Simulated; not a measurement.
**Pd(110) / 3 × (3 Pt(110), 3 Pd(110)) / Pd(110): do interface resistances add?**

Aim: resistance against the number of bilayers, first Pd(110) / 3 × (3 Pt(110), 3 Pd(110)) / Pd(110).

Calculated with an electronic-structure code; plane-wave DFT, PBE, PAW files; ballistic transport by layer matching (Landauer), zero bias; PAW set soft_1.

## Step 1: Starting point

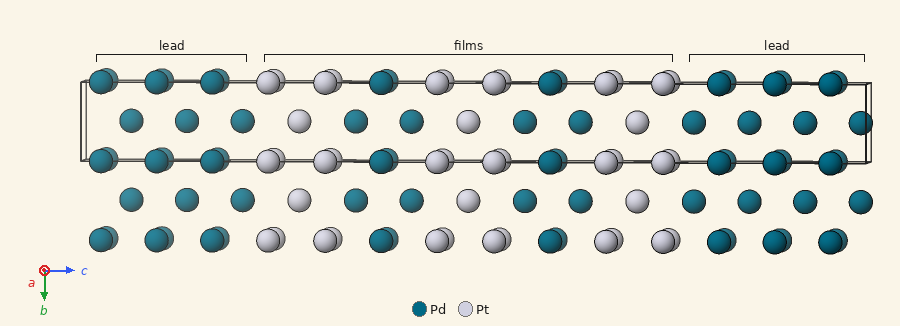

Start, viewed from the side, with the c axis across the page; palladium blue, platinum light grey. 1×2×1 cells are drawn. Some periodic images of atoms are drawn too.

The cell holds 28 atoms: 19 Pd and 9 Pt. Its edges and angles: a = 2.751 Å, b = 3.890 Å, c = 38.815 Å, α = 90.0°, β = 90.0°, γ = 90.0°. It derives from Pd and Pt. Regions: lead, 13 atoms (13 Pd); films, 15 atoms (9 Pt and 6 Pd). The structure is stacked along c, and the current runs across the ab planes.

## Step 2: With 3 films

The film is laid into the lead at the lead's in-plane lattice, and the cell closes on the lead's own image. The mesh across the current, 26×18, is finer than the density's, because channels open and close sharply across the zone. Energies from -1 to 1 eV in steps of 0.036 eV cover the slope of the Fermi function at 300 K, so the program can form a conductance.

input.yaml reads:

```yaml
crystal:
  lattice:
    - [2.7505039575, 0.0, 0.0]
    - [0.0, 3.8898, 0.0]
    - [0.0, 0.0, 38.8150454191]
  atoms:
    - { symbol: Pd, position: [0.0, 0.0, 0.0177154498] }
    - { symbol: Pd, position: [0.5, 0.5, 0.0531463495] }
    - { symbol: Pd, position: [0.0, 0.0, 0.0885772491] }
    - { symbol: Pd, position: [0.5, 0.5, 0.1240081487] }
    - { symbol: Pd, position: [0.0, 0.0, 0.1594390484] }
    - { symbol: Pd, position: [0.5, 0.5, 0.194869948] }
    - { symbol: Pt, position: [0.0, 0.0, 0.2307416704] }
    - { symbol: Pt, position: [0.5, 0.5, 0.2670542156] }
    - { symbol: Pt, position: [0.0, 0.0, 0.3033667609] }
    - { symbol: Pd, position: [0.5, 0.5, 0.3392384833] }
    - { symbol: Pd, position: [0.0, 0.0, 0.3746693829] }
    - { symbol: Pd, position: [0.5, 0.5, 0.4101002826] }
    - { symbol: Pt, position: [0.0, 0.0, 0.445972005] }
    - { symbol: Pt, position: [0.5, 0.5, 0.4822845502] }
    - { symbol: Pt, position: [0.0, 0.0, 0.5185970954] }
    - { symbol: Pd, position: [0.5, 0.5, 0.5544688178] }
    - { symbol: Pd, position: [0.0, 0.0, 0.5898997174] }
    - { symbol: Pd, position: [0.5, 0.5, 0.6253306171] }
    - { symbol: Pt, position: [0.0, 0.0, 0.6612023395] }
    - { symbol: Pt, position: [0.5, 0.5, 0.6975148847] }
    - { symbol: Pt, position: [0.0, 0.0, 0.7338274299] }
    - { symbol: Pd, position: [0.5, 0.5, 0.7696991523] }
    - { symbol: Pd, position: [0.0, 0.0, 0.805130052] }
    - { symbol: Pd, position: [0.5, 0.5, 0.8405609516] }
    - { symbol: Pd, position: [0.0, 0.0, 0.8759918513] }
    - { symbol: Pd, position: [0.5, 0.5, 0.9114227509] }
    - { symbol: Pd, position: [0.0, 0.0, 0.9468536505] }
    - { symbol: Pd, position: [0.5, 0.5, 0.9822845502] }
kpoints:
  mp_grid: { grid: [14, 10, 1] }
hamiltonian:
  xc: pbe
  pseudopotentials: { kind: paw, paw: { folder: soft_1 } }
scf:
  occupations: { method: fermi_dirac, width: 0.1 }
output:
  transmission: { leads: [[0, 1]], kmesh: [26, 18], e_range: [-1.0, 1.0], de: 0.036 }
  write_potential: true
  write_density: true
  volumetric_format: npy
  elf: true
```

Launch:

```
> dft run input.yaml --threads 4 --pin off --max-ram 8192MiB --backend cpu --events-out ev --progress --plain --runs-dir out
```

Numbers of over 12 decimals in the logs are rounded to 6 here.

Output:

```text
Engine: dft, aarch64-unknown-linux-gnu
Pseudopotentials: kind: paw
Pseudopotential: Pd, paw, valence charge 18, recommended cutoff 420 eV (normal), soft_1/Pd.paw
Pseudopotential: Pt, paw, valence charge 18, recommended cutoff 420 eV (normal), soft_1/Pt.paw
Functional definition: PBE
  parameter kappa = 0.804
  parameter beta = 0.066725
  exchange = pbe_x(kappa = kappa, mu = beta*pi^2/3)
  correlation = pbe_c(beta = beta)
Crystal: 28 atoms, lattice volume = 415.279 Å³
Basis set: ecut = 420 eV, 8137 PW (Γ)
Bands: 303, of which v1, the nominal top of the filled ones, is band 252 counted from 1 (251 counted from 0)
Symmetry: 8 space group operations
Space group: Pmmm (ITA 47), of the structure as read, at distance tolerance 7.5e-5 Å
k-points: 48 of 140
Non-local potential: Pd, projectors of the file, l = 0: 2, l = 1: 2, l = 2: 2, l = 3: 1
Non-local potential: Pt, projectors of the file, l = 0: 3, l = 1: 2, l = 2: 2, l = 3: 1
PAW form: soft (Blöchl's): semilocal exchange-correlation on the pseudo side does not see the compensation charge
PAW one-centre angular grid: Pd, 590 points (default); XC on 64 Gauss nodes
PAW one-centre angular grid: Pt, 590 points (default); XC on 64 Gauss nodes
Initial density: superposition of atomic densities (chi_scale 0.1, normalization cell, long waves of neutral atoms (reshape's long-wave potential 6.76 eV rms, cloud 2.75 Å wide))
Initial wavefunctions: pseudopotential atomic-orbital guess
Functional: x = pbe(κ = 0.804, μ = 0.219515), c = pbe(β = 0.066725)
SCF iter   1: F=—  HF=-245234.686609 eV  |F-HF|=—  |Δ(HF+E_count)|=         —  Δρ=1.70e-1  dr2=2.14e3  ethr=3.10e-3  ⟨swp⟩=4.3  Hψ=42771  notcnv=0  defer=321
preconditioner: auto → Kerker (q_TF=auto, 2.818 Å⁻¹)  [metal: Δε(μ)=0.002 eV  Ē_g=8.566 eV  σ=0.100 eV  W_gap=0.00  n_scr=154 (ndim 8)  ℏωp=30.5 eV  f_vac=0.000  D(μ)=35.99/eV (n_scr^D=418)]
SCF iter   2: F=—  HF=-245213.728472 eV  |F-HF|=—  |Δ(HF+E_count)|=    2.10e1  Δρ=7.37e-2  dr2=4.34e2  ethr=3.10e-3  ⟨swp⟩=2.2  Hψ=25567  notcnv=0  defer=1223
SCF iter   3: F=—  HF=-245208.611391 eV  |F-HF|=—  |Δ(HF+E_count)|=    5.12e0  Δρ=2.38e-2  dr2=1.89e1  ethr=3.10e-3  ⟨swp⟩=2.4  Hψ=22438  notcnv=0  defer=1263
SCF iter   4: F=—  HF=-245208.479163 eV  |F-HF|=—  |Δ(HF+E_count)|=   1.32e-1  Δρ=9.83e-3  dr2=2.02e1  ethr=3.10e-3  ⟨swp⟩=1.1  Hψ=15603  notcnv=0  defer=1270
SCF iter   5: F=—  HF=-245208.456798 eV  |F-HF|=—  |Δ(HF+E_count)|=   2.24e-2  Δρ=3.71e-3  dr2=3.08e0  ethr=3.10e-3  ⟨swp⟩=1.0  Hψ=13220  notcnv=0  defer=1270
SCF iter   6: F=—  HF=-245208.452486 eV  |F-HF|=—  |Δ(HF+E_count)|=   4.31e-3  Δρ=6.54e-4  dr2=4.92e-2  ethr=6.12e-4  ⟨swp⟩=1.0  Hψ=13220  notcnv=0  defer=1323
SCF iter   7: F=—  HF=-245208.452436 eV  |F-HF|=—  |Δ(HF+E_count)|=   5.01e-5  Δρ=3.08e-4  dr2=6.13e-3  ethr=9.76e-6  ⟨swp⟩=1.0  Hψ=13220  notcnv=0  defer=1323
SCF iter   8: F=—  HF=-245208.452400 eV  |F-HF|=—  |Δ(HF+E_count)|=   3.58e-5  Δρ=9.26e-5  dr2=2.51e-3  ethr=1.22e-6  ⟨swp⟩=1.0  Hψ=13220  notcnv=0  defer=1323
SCF iter   9: F=—  HF=-245208.452396 eV  |F-HF|=—  |Δ(HF+E_count)|=   4.48e-6  Δρ=1.44e-5  dr2=5.06e-5  ethr=4.99e-7  ⟨swp⟩=1.0  Hψ=13220  notcnv=0  defer=1323
SCF iter  10: F=—  HF=-245208.451565 eV  |F-HF|=—  |Δ(HF+E_count)|=   8.31e-4  Δρ=6.54e-6  dr2=4.43e-6  ethr=1.00e-8  ⟨swp⟩=1.0  Hψ=14024  notcnv=0  defer=1324
SCF iter  11: F=-245208.451565 eV  HF=-245208.451565 eV  |F-HF|=6.27e-8  |Δ(HF+E_count)|=   1.72e-8  Δρ=2.02e-6  dr2=6.62e-8  ethr=1.98e-11  ⟨swp⟩=8.6  Hψ=46007  notcnv=0
SCF 1 converged in 11 iterations: F = -245208.451565 eV  dr2 = 6.62e-8
  greatest PAW one-centre occupation: 1.000 electrons in one spin orbital (limit 2), on the Pt atom at site 13 (counted from 0), in its partial waves of l = 0
transmission: 1064 of 10640 steps passed
transmission: 2128 of 10640 steps passed
[...]
transmission: 10640 of 10640 steps passed
SCF converged after 11 iterations
Free energy (F): -245208.451565 eV
Harris-Foulkes:  -245208.451565 eV  (|F-HF|=6.27e-8)
Internal energy: -245206.789323 eV  (E = F + TS)
E sigma→0 (E₀):  -245207.620444 eV
Entropy (-TS):   -1.662242 eV (-59.366 meV/atom)
Fermi energy:    20.914647 eV
--- Per-component energies (eV) ---
  E_band       = -3786.352687
  E_kinetic    = 13900.856128
  E_local      = -47740.378260  (includes V_loc(G=0)·N_el)
  E_nonlocal   = 8876.037313
  E_hartree    = 18958.088774
  E_xc         = -4728.934668
  E_vxc        = -5779.512352  (∫ρ·V_xc dr)
  E_paw        = -157758.726238  (= ΣΔE_a)
  E_vpaw       = -10959.547282  (= ΣTr[D̂ρ^β])
  E_aug_tail   = 0.015179  (compensation charges beyond the density's cutoff)
  E_ewald      = -76713.747550
  E_smearing   = -1.662242  (= −TS)
  E_closure    = -0.000000  (closes the sum)
  Σ components = -245208.451565   (vs F -245208.451565, Δ=0.00e0)
--- Band table (eV; the first three rows and the last of 48) ---
  k-point 0: bands = [... 248 lower, 20.7447, 20.7541, 20.7640, 20.7950, 20.8303, 20.8506, 20.8664, 20.8749, ... 47 higher]
  k-point 1: bands = [... 248 lower, 20.6435, 20.6471, 20.7097, 20.7267, 20.8130, 20.8243, 20.8353, 20.9225, ... 47 higher]
  k-point 2: bands = [... 248 lower, 20.6379, 20.6523, 20.6560, 20.6644, 20.7438, 20.7462, 20.7730, 20.9012, ... 47 higher]
  k-point 47: bands = [... 248 lower, 21.1492, 21.1898, 21.2361, 21.3719, 21.3734, 21.4473, 22.2184, 22.2876, ... 47 higher]
--- Transmission ---
  basis      : 93 plane waves across, 76 finite elements along
  points     : 140, standing for a mesh of 26 x 18
  filling    : by the input's occupations and mesh, since the crystals that have channels conduct as metals do. If one of these is a semiconductor, that mesh has misplaced its level
  energies   : 56 from -1.000000 to 0.980000 eV about the Fermi level, 0.036000 eV apart; the leads are filled to 0.000000 eV, and channels, transmission and decay are at 0.008000 eV
  crystal 0  : Pd2, at the sites [0, 1], period 2.7505 Å, over 17.88 Å; its Hamiltonian steps by up to 1.2 meV
    offset         : up to 0.0000 Å between an atom of the period and one for which it stands
    filled         : 29.4 meV over the level at which it is neutral
    channels       : 2.198718e0 a spin
    conductance    : 1.6314e15 S/m² at 300 K; may be off by some 0.0 % by where its bands' edges are placed, 3.7 % from the k-mesh, 9.6 % from the distance to neutral
    slowest decay  : 0.0172 /Å at (0.3462, 0.4444)
  junction   : crystal 0 to crystal 0, -0.00 to 36.06 Å
    transmission   : 1.401939e0 a spin
    conductance    : 1.0461e15 S/m² at 300 K (1.0373e15 on every other point, 1.0493e15 on every other energy)
    error estimate : 0.3 % from the energy spacing and 6.2 % from band edges of the leads and from resonances (wavevectors taken as independent; lower de), 4.8 % from the k-mesh, 5.4 % from the steps of its leads' Hamiltonians or their offsets (lay more layers), 8.9 % from the distance to neutral
    resistance     : 3.4368e-4 Ω µm² beyond half of each lead's own
```

Run time: 21 min. Hardware: 4 threads of Arm Neoverse V1, shared host; peak memory 4.9 GiB.

Reading the cycles: dr2 is the Hartree energy of the density residual (eV), the measure of convergence; HF is the Harris–Foulkes estimate of the energy, which meets the free energy F at convergence.

Numbers from this step:

* free energy: -245208.4516 eV
* energy at zero smearing: -245207.6204 eV
* Fermi energy: 20.91 eV
* cell area: 10.70 Å²
* step of the lead's potential: 1.2 meV
* ballistic conductance of the lead: 1.63e15 S/m²
* estimated errors of the lead's conductance: 0, 3.7, 9.6 % (band edges, k-mesh, distance from neutral)
* lead conductance per cell: 2.253 G₀
* conductance of the junction: 1.05e15 S/m²
* junction conductance per cell: 1.445 G₀
* estimated errors of the junction's conductance: 0.3, 6.2, 4.8, 5.4, 8.9 % (energy step, band edges, k-mesh, leads' steps, distance from neutral)
* area resistance that the stack adds (contact term taken off, spin by spin): 0.3437 fΩ m²

Per spin. Transmission, zone mean against energy, zero at the Fermi level:

```tsv
energy (eV)	transmission, zone mean
-1.000	2.38
-0.784	2.49
-0.604	2.60
-0.388	2.75
-0.208	2.39
0.008	1.40
0.188	1.03
0.404	0.835
0.584	0.853
0.800	0.879
```

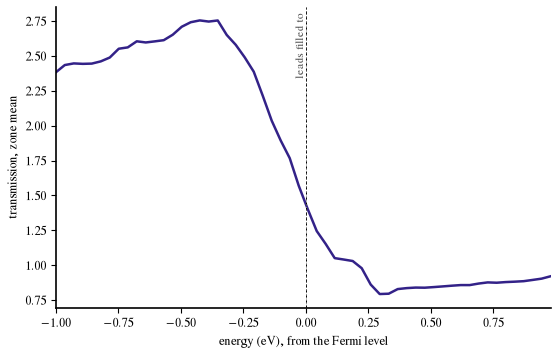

Transmission, zone mean, plotted against energy.

Per spin. The open channels, zone mean, lead by energy, zero at the Fermi level:

```tsv
energy (eV)	open channels, zone mean, lead
-1.000	3.02
-0.784	3.04
-0.604	2.99
-0.388	3.17
-0.208	3.38
0.008	2.20
0.188	1.38
0.404	0.959
0.584	0.972
0.800	1.03
```

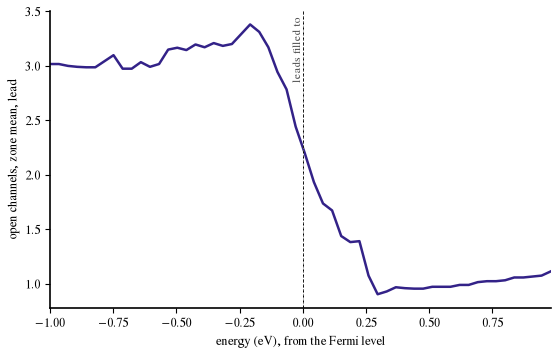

Open channels, zone mean, lead against energy.

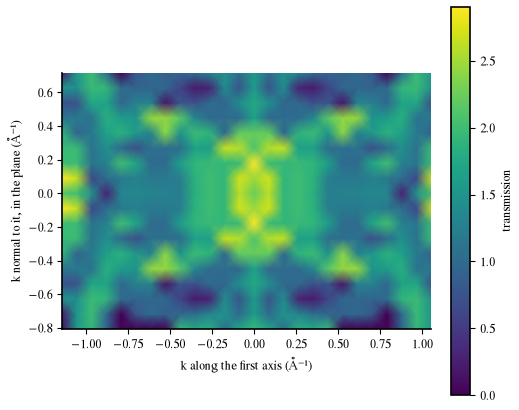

Transmission over k1 and k2. At 0.0080 eV from the Fermi level.

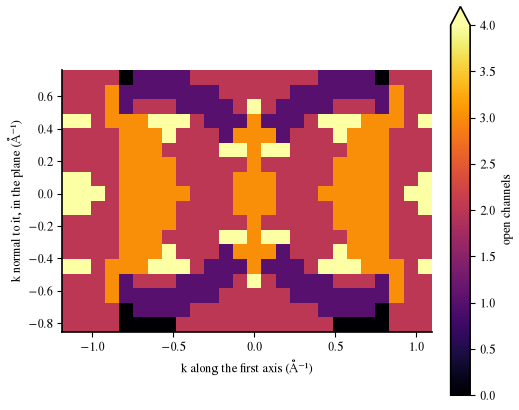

Open channels over k1 and k2. At 0.0080 eV from the Fermi level.

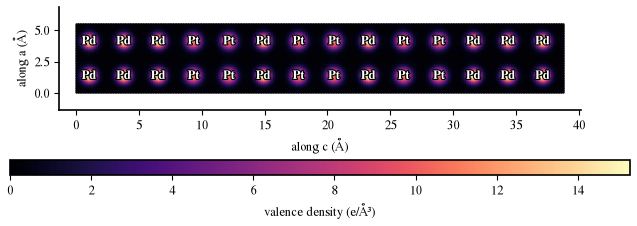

Valence density in the ca plane at fractional y = 0.000, with atoms of Pd and Pt within 0.2 Å of it. It is the smooth field of the valence electrons, not physical close to the nuclei. The map starts off the cell's origin, so that atoms lie inside it.

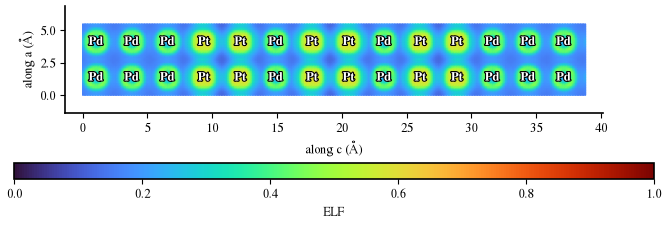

ELF in the ca plane at fractional y = 0.000, with atoms of Pd and Pt within 0.2 Å of it. It is the smooth field of the valence electrons, not physical close to the nuclei. The map starts off the cell's origin, so that atoms lie inside it.

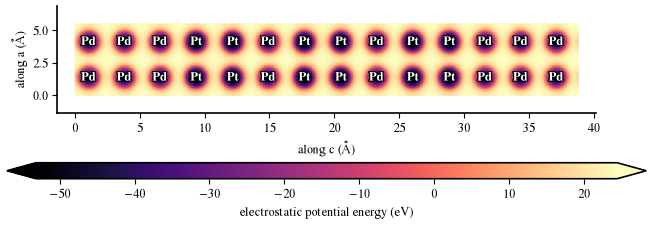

Electrostatic potential energy in the ca plane at fractional y = 0.000, with atoms of Pd and Pt within 0.2 Å of it. With pseudopotentials it is smooth inside the atoms' cores, unlike the true potential. The map starts off the cell's origin, so that atoms lie inside it.

The lead's potential steps by 1.2 meV from period to period, small in itself. The program estimates the junction's conductance to 4.8 % from the k-mesh, 8.9 % from the leads' distance from neutral and 5.4 % from their steps.

By hand: 1/G − 1/G_lead = 1/1.046 − 1/1.631 = 0.343 fΩ m² with G in 10¹⁵ S/m².

## Step 3: With 4 films, bilayers 4

The stack now holds 4 films; the k-mesh follows the cell, and the energies span -0.27 to 0.27 eV.

System of this step: Pd(110) / 4 × (3 Pt(110), 3 Pd(110)) / Pd(110). The cell holds 34 atoms: 22 Pd and 12 Pt. Its edges and angles: a = 2.751 Å, b = 3.890 Å, c = 47.169 Å, α = 90.0°, β = 90.0°, γ = 90.0°. It derives from Pd and Pt. Regions: lead, 13 atoms (13 Pd); films, 21 atoms (12 Pt and 9 Pd). The structure is stacked along c, and the current runs across the ab planes.

input.yaml reads:

```yaml
crystal:
  lattice:
    - [2.7505039575, 0.0, 0.0]
    - [0.0, 3.8898, 0.0]
    - [0.0, 0.0, 47.1692206297]
  atoms:
    - { symbol: Pd, position: [0.0, 0.0, 0.0145778535] }
    - { symbol: Pd, position: [0.5, 0.5, 0.0437335606] }
    - { symbol: Pd, position: [0.0, 0.0, 0.0728892676] }
    - { symbol: Pd, position: [0.5, 0.5, 0.1020449747] }
    - { symbol: Pd, position: [0.0, 0.0, 0.1312006818] }
    - { symbol: Pd, position: [0.5, 0.5, 0.1603563888] }
    - { symbol: Pt, position: [0.0, 0.0, 0.1898748442] }
    - { symbol: Pt, position: [0.5, 0.5, 0.2197560479] }
    - { symbol: Pt, position: [0.0, 0.0, 0.2496372517] }
    - { symbol: Pd, position: [0.5, 0.5, 0.2791557071] }
    - { symbol: Pd, position: [0.0, 0.0, 0.3083114141] }
    - { symbol: Pd, position: [0.5, 0.5, 0.3374671212] }
    - { symbol: Pt, position: [0.0, 0.0, 0.3669855766] }
    - { symbol: Pt, position: [0.5, 0.5, 0.3968667803] }
    - { symbol: Pt, position: [0.0, 0.0, 0.426747984] }
    - { symbol: Pd, position: [0.5, 0.5, 0.4562664394] }
    - { symbol: Pd, position: [0.0, 0.0, 0.4854221465] }
    - { symbol: Pd, position: [0.5, 0.5, 0.5145778535] }
    - { symbol: Pt, position: [0.0, 0.0, 0.5440963089] }
    - { symbol: Pt, position: [0.5, 0.5, 0.5739775127] }
    - { symbol: Pt, position: [0.0, 0.0, 0.6038587164] }
    - { symbol: Pd, position: [0.5, 0.5, 0.6333771718] }
    - { symbol: Pd, position: [0.0, 0.0, 0.6625328788] }
    - { symbol: Pd, position: [0.5, 0.5, 0.6916885859] }
    - { symbol: Pt, position: [0.0, 0.0, 0.7212070413] }
    - { symbol: Pt, position: [0.5, 0.5, 0.751088245] }
    - { symbol: Pt, position: [0.0, 0.0, 0.7809694487] }
    - { symbol: Pd, position: [0.5, 0.5, 0.8104879041] }
    - { symbol: Pd, position: [0.0, 0.0, 0.8396436112] }
    - { symbol: Pd, position: [0.5, 0.5, 0.8687993182] }
    - { symbol: Pd, position: [0.0, 0.0, 0.8979550253] }
    - { symbol: Pd, position: [0.5, 0.5, 0.9271107324] }
    - { symbol: Pd, position: [0.0, 0.0, 0.9562664394] }
    - { symbol: Pd, position: [0.5, 0.5, 0.9854221465] }
kpoints:
  mp_grid: { grid: [14, 10, 1] }
hamiltonian:
  xc: pbe
  pseudopotentials: { kind: paw, paw: { folder: soft_1 } }
scf:
  occupations: { method: fermi_dirac, width: 0.1 }
output:
  transmission:
    leads: [[0, 1]]
    kmesh: [26, 18]
    e_range: [-0.27, 0.27]
    de: 0.036
  write_potential: true
  write_density: true
  volumetric_format: npy
```

Output:

```text
[...]
Crystal: 34 atoms, lattice volume = 504.659 Å³
Basis set: ecut = 420 eV, 9861 PW (Γ)
Bands: 368, of which v1, the nominal top of the filled ones, is band 306 counted from 1 (305 counted from 0)
Symmetry: 8 space group operations
[...]
k-points: 48 of 140
[...]
--- Transmission ---
  basis      : 93 plane waves across, 89 finite elements along
  points     : 140, standing for a mesh of 26 x 18
[...]
filled         : 30.3 meV over the level at which it is neutral
    channels       : 2.087607e0 a spin
[...]
slowest decay  : 0.0114 /Å at (0.3462, 0.4444)
  junction   : crystal 0 to crystal 0, -0.00 to 44.42 Å
    transmission   : 1.275319e0 a spin
[...]
resistance     : 3.8719e-4 Ω µm² beyond half of each lead's own
[key lines of the parts left out:]
SCF converged after 12 iterations
Free energy (F): -303701.525007 eV
Fermi energy:    21.032814 eV
```

It took 17 min on 4 threads; peak memory 6.5 GiB; 62 min of CPU time.

Numbers from this step:

* free energy: -303701.5250 eV
* energy at zero smearing: -303700.5326 eV
* Fermi energy: 21.03 eV
* step of the lead's potential: 1.1 meV
* estimated errors of the lead's conductance: 0, 3.7, 10 % (band edges, k-mesh, distance from neutral)
* lead conductance per cell: 2.244 G₀
* conductance of the junction: 9.98e14 S/m²
* junction conductance per cell: 1.379 G₀
* estimated errors of the junction's conductance: 1.4, 7.3, 4.9, 2, 9.3 % (energy step, band edges, k-mesh, leads' steps, distance from neutral)
* area resistance that the stack adds (contact term taken off, spin by spin): 0.3872 fΩ m²

Per spin. The transmission, zone mean by energy, zero at the Fermi level:

```tsv
energy (eV)	transmission, zone mean
-0.270	2.45
-0.234	2.38
-0.198	2.28
-0.162	2.06
-0.126	1.93
-0.090	1.79
-0.054	1.61
-0.018	1.41
0.018	1.28
0.054	1.19
0.090	1.09
0.126	1.04
0.162	1.05
0.198	0.987
0.234	0.860
0.270	0.787
```

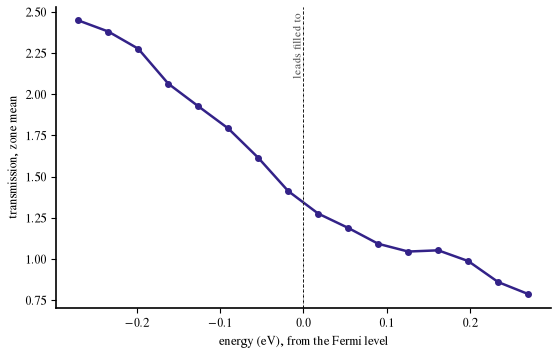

Transmission, zone mean, plotted against energy.

The conductance of the junction is 1.0e15 S/m², 4.6 % under the 1.0e15 S/m² of the last finished run, within the error estimates, leads' steps apart, of 8.9 and 9.3 %.

(Continued in part 2 of 2.)

[Logs are printed without paths, hosts, clocks, repeated set-up lines and the standing remarks that a program may print on its own settings, such as how far it seeks lower states.]

[Hosts, paths, dates, database ids (printed as entryN), source tags and the programs' standing remarks are cut or masked in the printed files.]
